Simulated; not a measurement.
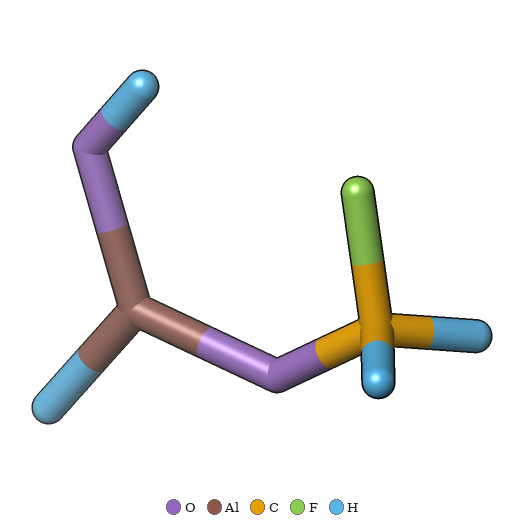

The picture shows the input geometry.

Input file:

```yaml
crystal:
  periodic: [false, false, false]
  atoms:
    - {symbol: O, position_ang: [-0.166375, 0.846134, 2.039267]}
    - {symbol: Al, position_ang: [1.038192, 0.363021, 0.961908]}
    - {symbol: O, position_ang: [0.700671, -0.265941, -0.582851]}
    - {symbol: C, position_ang: [-0.419864, -0.527556, -1.294294]}
    - {symbol: F, position_ang: [-1.561057, -0.196582, -0.565842]}
    - {symbol: H, position_ang: [-1.092039, 0.776282, 1.804864]}
    - {symbol: H, position_ang: [2.546933, 0.481197, 1.353641]}
    - {symbol: H, position_ang: [-0.501961, -1.595783, -1.523734]}
    - {symbol: H, position_ang: [-0.456098, 0.072927, -2.210058]}
basis:
  gaussian: {orbitals: "6-31G*"}
hamiltonian: {xc: {name: PBE}}
md: {timestep: 1 fs, n_steps: 20, ensemble: nvt_langevin, temperature: 1000, initial_velocities: maxwell_boltzmann, friction: 0.01, seed: 936}
```

It was started with:

```sh
dft run in.yaml --threads 2 --pin off --events-out ev --progress --plain --max-ram 4352MiB
```

Result (its end):

```
mean field -14498.89138455 eV, -532.8244306806 hartree, gradient 2.7e-5 eV, S^2 0.000000; 1 other end points of the search recorded, 0 dependent functions left out
the calculation of the forces begins
reference -14498.89142601 eV, -532.8244322042 hartree; 24, 24 occupied and 63, 63 virtual orbitals, 949 factors
md step    20: t =    20.00 fs  T =   537.6 K  F+E_penalty+E_count = -14498.89138455 eV  E_kin = 0.625415 eV  (28 SCF iters)
Total energy: -14498.89142601 eV, -532.8244322042 hartree
Atom 0 at    -0.273157     0.932354     1.868625 Å, force     0.776749    -0.185827     0.601678 eV/Å
Atom 1 at     1.016818     0.272653     0.942728 Å, force    -0.109519     1.061147    -0.526781 eV/Å
Atom 2 at     0.842184    -0.160338    -0.756997 Å, force    -2.038399    -0.802028    -0.317989 eV/Å
Atom 3 at    -0.457750    -0.667585    -1.261178 Å, force     2.608785     0.606491     0.561691 eV/Å
Atom 4 at    -1.523218    -0.155316    -0.435233 Å, force     0.842889    -0.833275    -1.238370 eV/Å
Atom 5 at    -1.114221     0.659945     1.514578 Å, force    -1.274052    -0.152747    -0.382817 eV/Å
Atom 6 at     2.351947     0.856709     1.489493 Å, force     0.644589    -0.293351     0.026899 eV/Å
Atom 7 at    -0.323380    -1.811285    -1.129183 Å, force    -1.076063     1.446447    -0.536572 eV/Å
Atom 8 at    -0.530078    -0.261819    -2.358204 Å, force    -0.374978    -0.846856     1.812262 eV/Å
Dipole moment:    -0.190004    -0.543096    -0.336957 e Å
```

The calculation finished and met its thresholds.

Timing: the run behind this (9 atoms in its input) took 28 s on 2 threads of Arm Neoverse V2. The host was shared with other jobs. The program was a development build.
